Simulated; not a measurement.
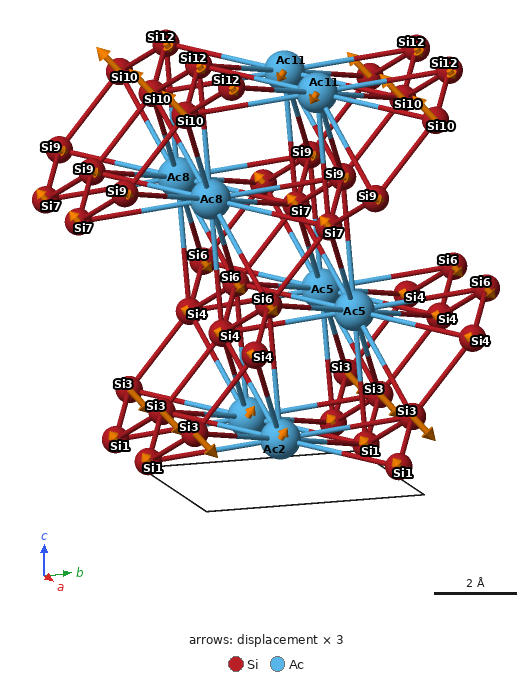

A relaxation of a slab of composition AcSi₂ (cut from the P6/mmm phase). The starting structure is drawn; orange arrows show the displacements, magnified 3 times.

Style: ball-and-stick. Shown: the 2 × 1 repeat of the cell, outlined in the plane, without the vacuum, slightly off an axis.

The slab is the (1 0 1) face of AcSi2.

Method: DFT PBE, scalar-relativistic, plane waves, PAW. Set-up: plane-wave cutoff 600 eV; k-point mesh 9 × 6 × 1; occupations gaussian; smearing width 0.1 eV; no spin polarisation; dipole correction; atoms relaxed in a fixed cell; force threshold 0.02 eV/Å; at most 60 steps.

Which element moves most?

Answer. Silicon: up to 0.28 Å, against 0.11 Å for actinium.

Describe the change and its energy.

Answer. Over 6 accepted moves (7 points after the start) the energy falls by 0.169 eV per cell of the calculation. The largest force component goes from 0.56 to 0.013 eV/Å. 1 step only repeated the SCF at the same geometry. The largest moves relative to the structure's centre, 0.28 Å, are those of Si3 and Si10. Si10 goes at 43° to the normal (+c side). By element the largest moves are Si 0.28 Å, Ac 0.11 Å. The cell stays as it was. Among the contacts that change: Ac8–Si10 3.354 → 3.585 Å, Ac2–Si6 3.354 → 3.164 Å, Ac2–Si3 3.354 → 3.218 Å, Ac11–Si12 3.354 → 3.465 Å. Among the angles between lasting bonds that change: Ac2–Si1–Si3 136.6° → 145.7°, Si3–Si1–Ac5 68.7° → 75.8°, Si3–Si1–Ac5 68.7° → 75.4°.

Cost: the PBE relaxation behind this (12 atoms in its input) took 15 min of wall time on 2 threads of Arm Neoverse V2, with a peak memory of 2.9 GiB. Command: `dft run input.yaml --threads 2 --pin off --max-ram 5632MiB --backend cpu --events-out ev --progress --plain --runs-dir out`. The host was shared, and the program was a development build.
